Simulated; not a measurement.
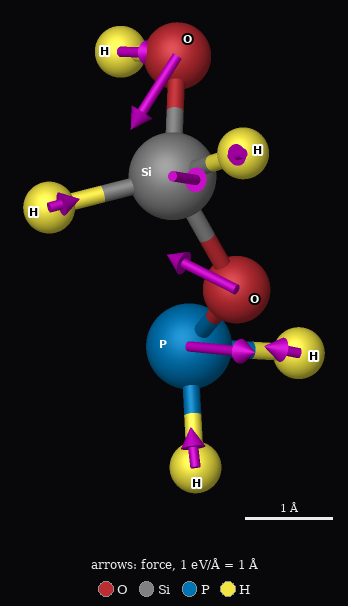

Starting geometry of SiPH$_{5}$O$_{2}$ with the computed forces as purple arrows. A ball-and-stick model, seen from a free direction.

The start comes from PBE-D4/def2-SVP.

These are results of an electronic-structure code, RKS PBE0-D4/def2-TZVP, not measurements.

The input:
```yaml
crystal:
  periodic: [false, false, false]
  atoms:
    - {symbol: O, position_ang: [-0.321596, 1.162673, -1.664372]}
    - {symbol: Si, position_ang: [0.845786, 0.577049, -0.618423]}
    - {symbol: O, position_ang: [0.343401, -0.809378, 0.202624]}
    - {symbol: P, position_ang: [-0.967571, -0.826687, 1.268853]}
    - {symbol: H, position_ang: [-1.035803, 1.675715, -1.247356]}
    - {symbol: H, position_ang: [1.218457, 1.630541, 0.392163]}
    - {symbol: H, position_ang: [1.993720, 0.138841, -1.461452]}
    - {symbol: H, position_ang: [-0.356556, -1.582889, 2.341841]}
    - {symbol: H, position_ang: [-1.631337, -2.012165, 0.768921]}
basis:
  gaussian: {orbitals: def2-TZVP}
hamiltonian: {xc: pbe0, dispersion: d4}
relax: {f_tol: 0.005, max_steps: 150}
```

Run as
```bash
dft run in.yaml --threads 2 --pin off --events-out ev --progress --plain --max-ram 4352MiB
```

Q: Is this structure relaxed? If not, where do the atoms go?

A: It isn't relaxed: the largest force vector, on P4, is 1.10 eV/Å. The final displacements follow the starting forces only in part (cosine between the two patterns 0.57). The largest moves after the best rigid fit, 0.065 Å, are those of H5 and H8. By element the largest moves are H 0.065 Å, O 0.052 Å, Si 0.034 Å, P 0.028 Å. Near-neighbour distances that change, for instance: O3–P4 1.690 → 1.646 Å, Si2–O3 1.688 → 1.647 Å, O1–Si2 1.673 → 1.637 Å, P4–H8 1.448 → 1.424 Å. Among the angles between lasting bonds that change: Si2–O1–H5 115.4° → 118.2°, Si2–O3–P4 123.1° → 125.8°. After 10 accepted moves (11 points after the start) the energy has fallen by 0.092 eV. Largest force component: 0.99 eV/Å at the start, 0.0018 eV/Å at the end. The line search rejected the trial step at point 3 of the run, counted from 0.

Timing: a run of the PBE0-D4/def2-TZVP relaxation behind this (9 atoms in its input) needed 41 s (wall time) on 2 threads of Arm Neoverse V2. The host was shared with other jobs. The program was a development build.
